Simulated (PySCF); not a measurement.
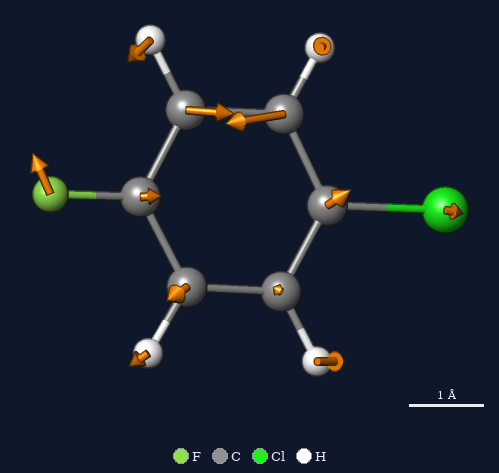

A relaxation of C$_{6}$H$_{4}$ClF. The starting structure is drawn; orange arrows show the displacements, 30 times their true length. The two geometries are superimposed by the best rigid fit.

The picture is a ball-and-stick view, seen at a tilt.

The start comes from GFN2-xTB. Its atoms were then displaced at random by about 0.01 Å.

Level of theory: PySCF 2.14.0, density-fitted response routines, PBE0-D3(BJ)/def2-TZVP geometry optimisation, gas phase. 

Q: Which element moves most?

A: Carbon: up to 0.033 Å, against 0.021 Å for hydrogen.

Q: What happened in the run?

A: The atom that moves furthest after the best rigid fit is a C atom (0.033 Å). Largest moves by element: C 0.033 Å, H 0.021 Å, F 0.021 Å, Cl 0.010 Å. Near-neighbour distances that change, for instance: C–C 1.436 → 1.386 Å, C–H 1.055 → 1.082 Å, C–F 1.320 → 1.337 Å, C–C 1.378 → 1.386 Å. Bond angles that change, for instance: C–C–H 123.1° → 119.9°, C–C–C 122.9° → 120.9°. After 8 geometry steps the energy has fallen by 2.15 kcal/mol. Cost: 120 s on 2 threads of Intel(R) Xeon(R) 6975P-C, with other jobs on the host.
